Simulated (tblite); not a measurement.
# C$_{4}$H$_{7}$FN$_{2}$Si: geometry relaxation

The run: geometry relaxation of C$_{4}$H$_{7}$FN$_{2}$Si, SMILES FCc1cncn1[SiH3]. Method and program: GFN2-xTB geometry optimisation, gas phase (tblite 0.8.0).

It belongs to a series of runs on one base structure; here: H on C replaced by CH2F.

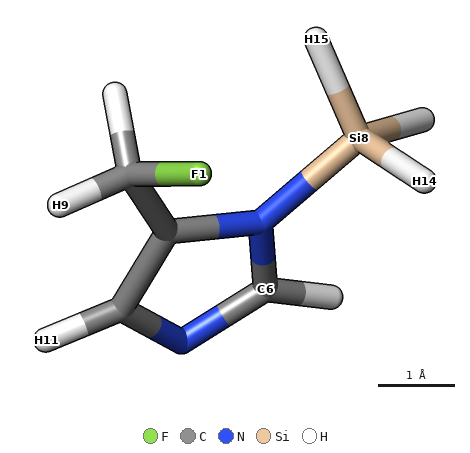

**Figure 1.** The starting structure (stick view, seen at a tilt; atoms are numbered from 1 in the order of the input).

Input file
```
{"job": {"kind": "relax", "xc": "GFN2-xTB", "basis": "xTB"}, "charge": 0, "multiplicity": 1}
F     -1.050900    -2.096500    -0.498600
C     -1.409600    -1.184600     0.448000
C     -0.815200     0.135600     0.156800
C     -1.426100     1.390000     0.094900
N     -0.519000     2.359400    -0.200000
C      0.624400     1.735900    -0.362300
N      0.493300     0.399000    -0.154700
Si     1.842100    -0.724200    -0.253200
H     -2.492600    -1.148400     0.489900
H     -1.053800    -1.563000     1.427800
H     -2.469600     1.623100     0.276100
H      1.562400     2.216300    -0.613700
H      3.111300    -0.008700    -0.005700
H      1.903200    -1.348200    -1.610100
H      1.695700    -1.777800     0.783000
```

The first line tells a small driver script what to run in tblite; the rest is the geometry in Å.

Hardware: 1 CPU thread, shared host.

Launched with:
```bash
OMP_NUM_THREADS=1 python <driver script> task.json out
```

Output
```
step      E/eV     max force
  0    -665.94588    2.309
  1    -666.03684    0.749
  2    -666.06130    0.345
  3    -666.07367    0.215
  4    -666.07843    0.196
  5    -666.08464    0.152
  6    -666.08872    0.170
  7    -666.09259    0.183
  8    -666.09476    0.110
  9    -666.09628    0.100
 10    -666.09759    0.106
 11    -666.09889    0.106
 12    -666.10009    0.087
 13    -666.10104    0.066
 14    -666.10166    0.063
 15    -666.10206    0.050
 16    -666.10246    0.058
 17    -666.10305    0.091
 18    -666.10385    0.105
 19    -666.10471    0.107
 20    -666.10544    0.087
 21    -666.10609    0.076
 22    -666.10677    0.076
 23    -666.10745    0.073
 24    -666.10793    0.049
 25    -666.10822    0.039
 26    -666.10845    0.045
 27    -666.10869    0.051
 28    -666.10890    0.036
 29    -666.10905    0.030
 30    -666.10917    0.028
 31    -666.10929    0.041
 32    -666.10944    0.047
 33    -666.10959    0.034
 34    -666.10975    0.027
 35    -666.10991    0.028
 36    -666.11006    0.038
 37    -666.11019    0.037
 38    -666.11032    0.029
 39    -666.11047    0.031
 40    -666.11062    0.026
 41    -666.11074    0.027
 42    -666.11082    0.022
 43    -666.11089    0.026
 44    -666.11097    0.025
 45    -666.11107    0.027
 46    -666.11118    0.029
 47    -666.11131    0.029
 48    -666.11153    0.041
 49    -666.11187    0.051
 50    -666.11221    0.046
 51    -666.11241    0.026
 52    -666.11248    0.021
 53    -666.11252    0.020
 54    -666.11258    0.025
 55    -666.11266    0.024
 56    -666.11274    0.019
 57    -666.11279    0.017
 58    -666.11282    0.016
 59    -666.11285    0.013
 60    -666.11287    0.011
 61    -666.11290    0.011
 62    -666.11291    0.011
 63    -666.11292    0.010
```

Trajectory as extended XYZ (Å, eV, eV/Å), 7 of the 64 frames kept, from step=0 to step=63
```
15
Properties=species:S:1:pos:R:3:forces:R:3 step=0 energy=-665.94588
F    -1.0509   -2.0965   -0.4986    0.1120  -0.4340  -0.2920
C    -1.4096   -1.1846    0.4480    0.4820   0.0690   0.7310
C    -0.8152    0.1356    0.1568   -0.6470   2.1840  -0.3810
C    -1.4261    1.3900    0.0949    0.0160  -0.7180   0.2180
N    -0.5190    2.3594   -0.2000    0.2640  -0.4040  -0.1360
C     0.6244    1.7359   -0.3623   -0.8930   0.3710   0.2160
N     0.4933    0.3990   -0.1547    1.0950  -0.7930   0.0770
Si    1.8421   -0.7242   -0.2532    0.5070  -0.8580  -0.2750
H    -2.4926   -1.1484    0.4899   -0.3010   0.1740  -0.1700
H    -1.0538   -1.5630    1.4278    0.0580  -0.0610  -0.2560
H    -2.4696    1.6231    0.2761    0.4210  -0.0130  -0.0760
H     1.5624    2.2163   -0.6137   -0.4100  -0.2800   0.1090
H     3.1113   -0.0087   -0.0057   -0.4050   0.0690  -0.0150
H     1.9032   -1.3482   -1.6101   -0.1820   0.3140   0.4900
H     1.6957   -1.7778    0.7830   -0.1190   0.3810  -0.2420
15
Properties=species:S:1:pos:R:3:forces:R:3 step=10 energy=-666.09759
F    -1.0270   -2.1065   -0.5005    0.0020   0.0440   0.0390
C    -1.3783   -1.1734    0.4577    0.0180   0.0070  -0.0110
C    -0.8077    0.1597    0.1520    0.0590   0.0110  -0.0390
C    -1.4259    1.3752    0.0935    0.0540   0.0200   0.0070
N    -0.5165    2.3397   -0.2130    0.0310   0.0680  -0.0240
C     0.6151    1.7207   -0.3440   -0.0100   0.0190  -0.0020
N     0.5260    0.3774   -0.1255    0.0400   0.0080  -0.0100
Si    1.8532   -0.7746   -0.2631   -0.0070   0.0340   0.0330
H    -2.4712   -1.1036    0.4640    0.0410  -0.0940   0.0260
H    -1.0108   -1.5649    1.4149   -0.0250  -0.0340  -0.0170
H    -2.4527    1.6237    0.2692   -0.0290  -0.0200  -0.0230
H     1.5397    2.1976   -0.6037   -0.0230  -0.0350   0.0340
H     3.0464    0.0354   -0.0042   -0.0740  -0.0190  -0.0150
H     1.8522   -1.3340   -1.6107   -0.0580  -0.0080   0.0220
H     1.6531   -1.7645    0.7914   -0.0190   0.0000  -0.0210
15
Properties=species:S:1:pos:R:3:forces:R:3 step=21 energy=-666.10609
F    -0.9735   -2.0859   -0.5074   -0.0150  -0.0140  -0.0020
C    -1.3551   -1.1740    0.4589    0.0460   0.0270  -0.0100
C    -0.8064    0.1719    0.1543   -0.0060   0.0060  -0.0100
C    -1.4237    1.3878    0.0804   -0.0100  -0.0220   0.0130
N    -0.5104    2.3527   -0.2197   -0.0330  -0.0270  -0.0020
C     0.6218    1.7311   -0.3334   -0.0130   0.0100   0.0100
N     0.5291    0.3894   -0.1117   -0.0150   0.0270   0.0290
Si    1.8339   -0.7829   -0.2591   -0.0740   0.0150  -0.0030
H    -2.4500   -1.1512    0.4722    0.0640   0.0050  -0.0110
H    -0.9736   -1.5692    1.4099   -0.0180   0.0230  -0.0150
H    -2.4577    1.6282    0.2333    0.0310   0.0060  -0.0100
H     1.5509    2.2057   -0.5770    0.0010  -0.0180   0.0110
H     3.0213    0.0348   -0.0151    0.0010  -0.0510  -0.0270
H     1.7681   -1.3565   -1.5985    0.0160   0.0050   0.0080
H     1.6208   -1.7739    0.7910    0.0250   0.0070   0.0180
15
Properties=species:S:1:pos:R:3:forces:R:3 step=32 energy=-666.10944
F    -0.9413   -2.0802   -0.5098   -0.0030  -0.0070  -0.0150
C    -1.3371   -1.1723    0.4549    0.0010  -0.0050  -0.0010
C    -0.8079    0.1797    0.1532   -0.0140  -0.0110   0.0000
C    -1.4317    1.3914    0.0710    0.0110  -0.0020   0.0050
N    -0.5177    2.3588   -0.2205   -0.0150   0.0020   0.0050
C     0.6193    1.7428   -0.3189   -0.0050   0.0030   0.0020
N     0.5289    0.4022   -0.0955   -0.0140   0.0010   0.0050
Si    1.8108   -0.7918   -0.2568    0.0050  -0.0050  -0.0110
H    -2.4306   -1.1669    0.4661    0.0060   0.0050  -0.0020
H    -0.9499   -1.5608    1.4052   -0.0190   0.0100   0.0150
H    -2.4678    1.6317    0.2109    0.0440  -0.0130  -0.0100
H     1.5512    2.2166   -0.5521   -0.0020   0.0060   0.0090
H     3.0222   -0.0053   -0.0461    0.0280   0.0160  -0.0070
H     1.7276   -1.3678   -1.5934   -0.0160  -0.0100   0.0050
H     1.6196   -1.7701    0.8097   -0.0050   0.0100   0.0030
15
Properties=species:S:1:pos:R:3:forces:R:3 step=42 energy=-666.11082
F    -0.9347   -2.0891   -0.5051    0.0140   0.0000  -0.0020
C    -1.3342   -1.1733    0.4504   -0.0090  -0.0090  -0.0030
C    -0.8009    0.1770    0.1488   -0.0110  -0.0030  -0.0010
C    -1.4303    1.3852    0.0670    0.0110   0.0100   0.0030
N    -0.5206    2.3595   -0.2126    0.0070   0.0090   0.0000
C     0.6209    1.7505   -0.3054   -0.0020  -0.0060   0.0000
N     0.5366    0.4082   -0.0894   -0.0120  -0.0060   0.0030
Si    1.8134   -0.7905   -0.2608   -0.0070   0.0000   0.0020
H    -2.4274   -1.1631    0.4494   -0.0100   0.0070  -0.0010
H    -0.9623   -1.5565    1.4090    0.0000   0.0000   0.0000
H    -2.4686    1.6175    0.1982    0.0170  -0.0020  -0.0030
H     1.5525    2.2306   -0.5274   -0.0080   0.0020   0.0050
H     3.0400   -0.0164   -0.0845   -0.0160   0.0070  -0.0130
H     1.6901   -1.3858   -1.5861    0.0050  -0.0060   0.0100
H     1.6210   -1.7460    0.8265    0.0190  -0.0020   0.0000
15
Properties=species:S:1:pos:R:3:forces:R:3 step=52 energy=-666.11248
F    -0.9179   -2.0969   -0.4975    0.0010   0.0050  -0.0040
C    -1.3415   -1.1736    0.4397   -0.0040  -0.0030   0.0010
C    -0.8021    0.1755    0.1431   -0.0080   0.0000  -0.0010
C    -1.4289    1.3856    0.0667    0.0030   0.0050  -0.0010
N    -0.5155    2.3610   -0.1951    0.0060   0.0030  -0.0020
C     0.6256    1.7513   -0.2834    0.0010  -0.0060   0.0010
N     0.5376    0.4063   -0.0820   -0.0070  -0.0050   0.0040
Si    1.8135   -0.7928   -0.2632   -0.0020   0.0070  -0.0040
H    -2.4346   -1.1612    0.4136   -0.0040  -0.0090  -0.0100
H    -0.9940   -1.5498    1.4103    0.0080   0.0030   0.0020
H    -2.4679    1.6192    0.1864    0.0030  -0.0060   0.0090
H     1.5580    2.2367   -0.4889    0.0050  -0.0160  -0.0040
H     3.0314    0.0071   -0.1637    0.0020  -0.0030   0.0030
H     1.6555   -1.4361   -1.5617   -0.0050   0.0060  -0.0010
H     1.6764   -1.7244    0.8537    0.0010   0.0200   0.0060
15
Properties=species:S:1:pos:R:3:forces:R:3 step=63 energy=-666.11292
F    -0.9114   -2.0965   -0.4985   -0.0030   0.0020  -0.0040
C    -1.3453   -1.1748    0.4354    0.0030  -0.0020   0.0030
C    -0.8058    0.1752    0.1425    0.0050   0.0010  -0.0020
C    -1.4283    1.3876    0.0691    0.0020   0.0010   0.0010
N    -0.5122    2.3611   -0.1909    0.0060   0.0000   0.0010
C     0.6269    1.7475   -0.2804    0.0010  -0.0020   0.0000
N     0.5344    0.4029   -0.0816    0.0040   0.0000  -0.0040
Si    1.8139   -0.7913   -0.2642   -0.0030   0.0040   0.0050
H    -2.4383   -1.1673    0.4020    0.0010  -0.0020  -0.0090
H    -1.0017   -1.5485    1.4082    0.0020  -0.0050   0.0060
H    -2.4665    1.6226    0.1915   -0.0050   0.0040   0.0050
H     1.5632    2.2259   -0.4851   -0.0080   0.0040  -0.0040
H     3.0312    0.0121   -0.1801   -0.0050  -0.0040  -0.0020
H     1.6455   -1.4423   -1.5572    0.0010  -0.0030   0.0030
H     1.6900   -1.7063    0.8675   -0.0020   0.0000   0.0010
```

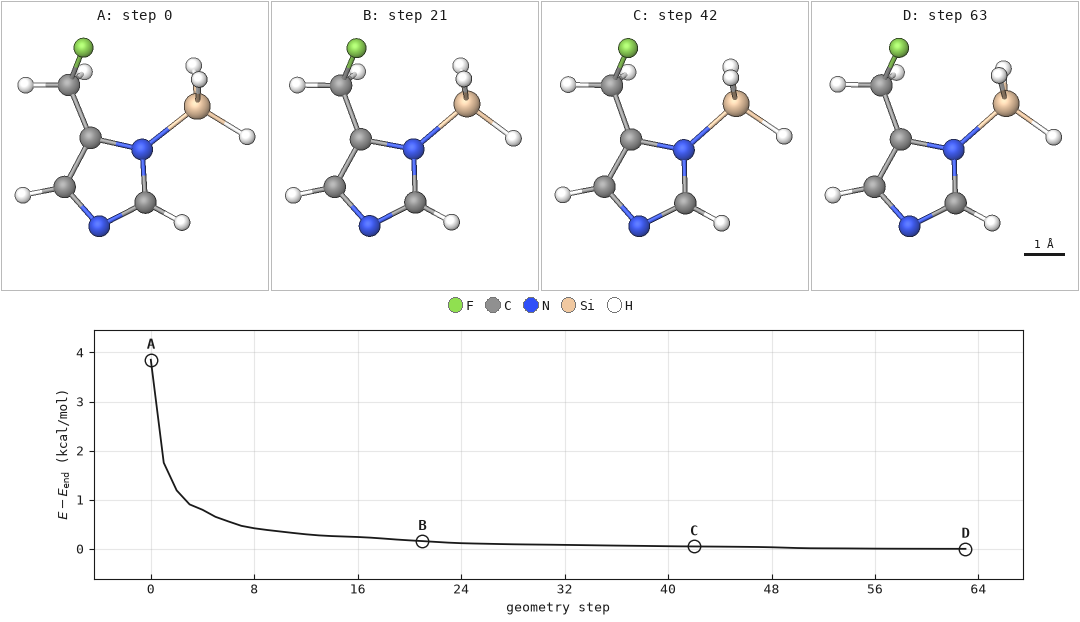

**Figure 2.** Frames of the relaxation (ball-and-stick view, seen at a tilt) above the curves, on which the letters mark them (steps are counted from 0).

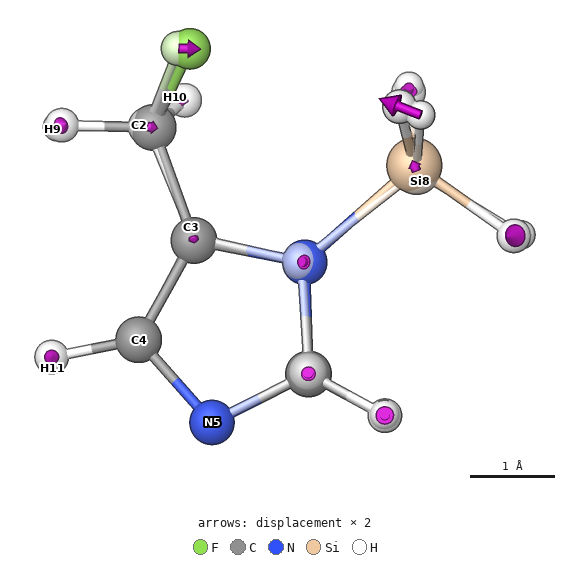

**Figure 3.** Start (faint) and end (solid) with the displacements as pink arrows, magnified 2 times (ball-and-stick view, seen at a tilt). The two geometries are laid on each other by the best rigid fit. The atom that moves furthest after the best rigid fit is H14 (0.28 Å). Largest moves by element: H 0.28 Å, F 0.14 Å, N 0.08 Å, C 0.08 Å, Si 0.07 Å. Distances before and after: Si8–H14 1.495 → 1.457 Å, C3–C4 1.397 → 1.365 Å, F1–C2 1.362 → 1.382 Å, Si8–H13 1.478 → 1.461 Å. Among the angles that change: N7–Si8–H13 109.9° → 103.1°, H13–Si8–H14 108.6° → 113.1°, C2–C3–N7 126.9° → 122.4°. After 63 geometry steps the energy has fallen by 3.85 kcal/mol. The largest force component goes from 2.2 to 0.009 eV/Å. (Atoms are counted from 1 in the order of the input.)

Key numbers

| quantity | value |
| --- | --- |
| outcome | converged |
| total energy | −666.1129 eV |
| wall time | 0.63 s |
| peak memory | 0.18 GiB |

Hardware: one thread of Intel Xeon Platinum 8259CL. The machine was shared with other jobs.
